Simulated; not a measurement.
# CdTe seen along its three axes

CdTe, tetragonal, space group P4/nmm (No. 129), with a = 4.617 Å and c = 5.683 Å. The picture shows the structure after relaxing cell and atoms with PBEsol.

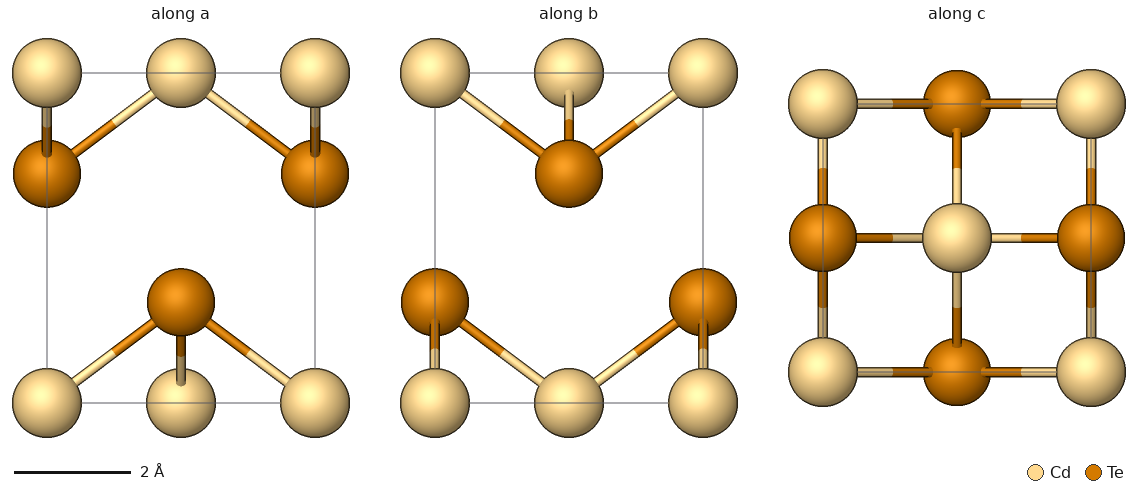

Down c the outline of the cell is a square, 4.62 Å on a side. The other two views show the cell's height c = 5.68 Å.

Atoms that lie behind one another merge in such a view: the 14 balls drawn show at 9 places down a, 9 places down b and 9 places down c.

This arrangement was built for the calculation; it isn't taken from a measured crystal.

Run time: 23 s on 4 threads of Arm Neoverse V1, shared host (cell relaxation, PBEsol, CdTe, 4 atoms, k-mesh 8×8×6, cutoff 420 eV).
